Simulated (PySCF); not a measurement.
C4H10OSi (SMILES C1COC[SiH2]C1)

The calculation's input:

```
{"job": {"kind": "nmr", "xc": "CAM-B3LYP", "basis": "pcSseg-1", "solvent": "cyclohexane", "pop": false}, "charge": 0, "multiplicity": 1}
C      1.486069     0.249890    -0.187373
C      0.478971     1.389307     0.007348
O     -0.637551     1.288741    -0.841067
C     -1.663525     0.451228    -0.329592
Si    -0.962727    -1.155455     0.444736
C      0.882802    -1.157422    -0.025594
H      1.907946     0.350807    -1.188903
H      2.295297     0.402166     0.529134
H      0.154142     1.433131     1.057171
H      0.960595     2.340203    -0.243117
H     -2.256683     1.020168     0.402515
H     -2.316182     0.247380    -1.179694
H     -1.134753    -1.104355     1.904367
H     -1.643290    -2.333765    -0.096990
H      0.994674    -1.700668    -0.965083
H      1.454215    -1.721356     0.712143
```

Run with:

```sh
OMP_NUM_THREADS=1 python ens_run.py task.json out
```

Geometry: GFN2-xTB; a saddle point, not a minimum.

Level of theory: CAM-B3LYP/pcSseg-1, SCF density, in a cyclohexane solvent model, non-relativistic in PySCF 2.14.0.

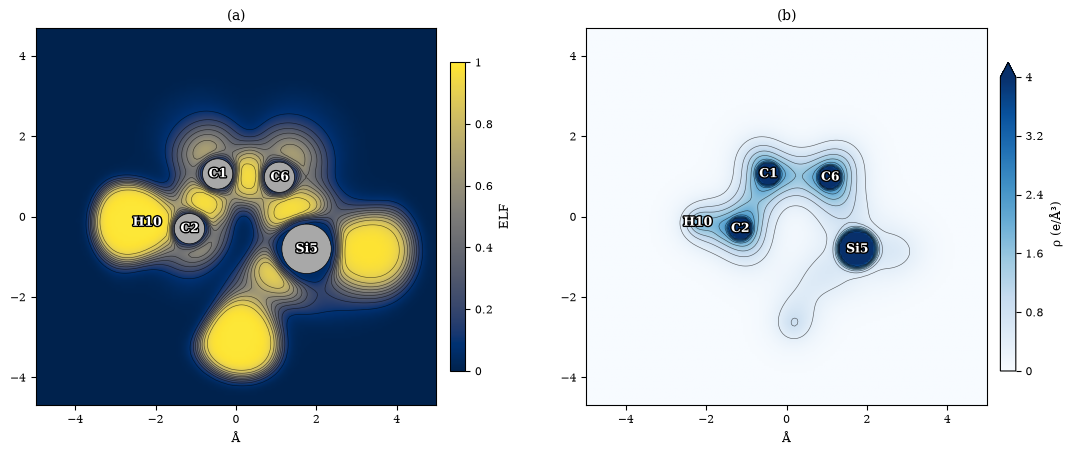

Figure 1. (a) electron localisation function; (b) total electron density on the plane of atoms C1, C6 and Si5. Grey discs cover the atomic cores in the ELF map.

What do the fields say about this system?

- The plane passes through C, Si and H nuclei.
- C–C (1.53 Å): ρ is about 1.7 e/Å³ halfway; the ELF peaks at about 0.95 between the atoms: a shared electron pair.
- C–Si (1.90 Å): ρ at the midpoint is about 0.92 e/Å³; the ELF peaks at about 0.95 between the atoms, as expected for a covalent bond.
- C–H (1.09 Å): the density is about 2 e/Å³ at the midpoint; the ELF climbs to about 1 towards the hydrogen, as it does in any bond to H; a covalent bond by its length.

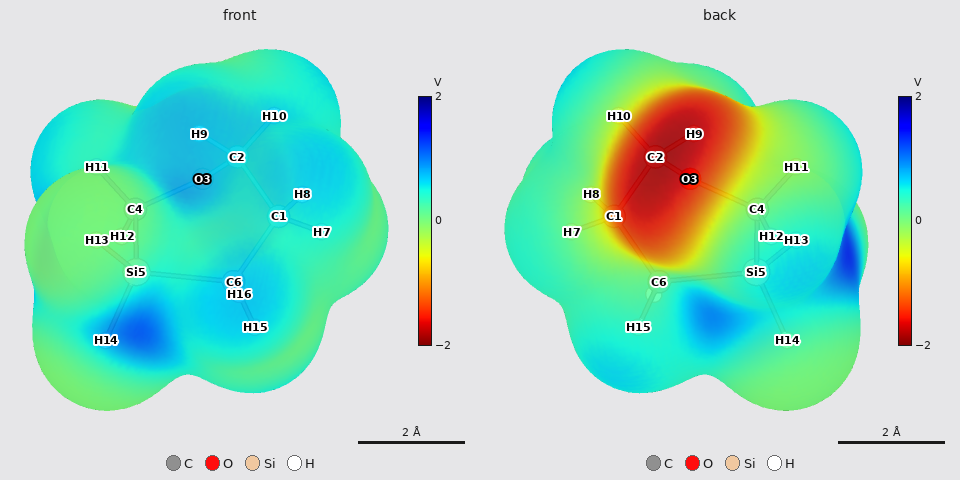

Figure 2. The electrostatic potential painted on the density surface at 0.002 e/bohr³, seen from the front and from behind; the colour scale runs from red (negative) to blue (positive).

Describe the electrostatic potential map.

The most negative region (about −1.8 V) lies over O3, the most positive (about +1.2 V) over Si5. O3 is a likely acceptor of a hydrogen bond.

What dipole moment does the calculation give?

Its dipole moment is 1.33 D.

Timing: the CAM-B3LYP/pcSseg-1 NMR shielding run behind this (16 atoms in its input) took 45 s (wall time) on one thread of Arm Neoverse N1, with a peak memory of 0.89 GiB. The host was shared with other jobs.
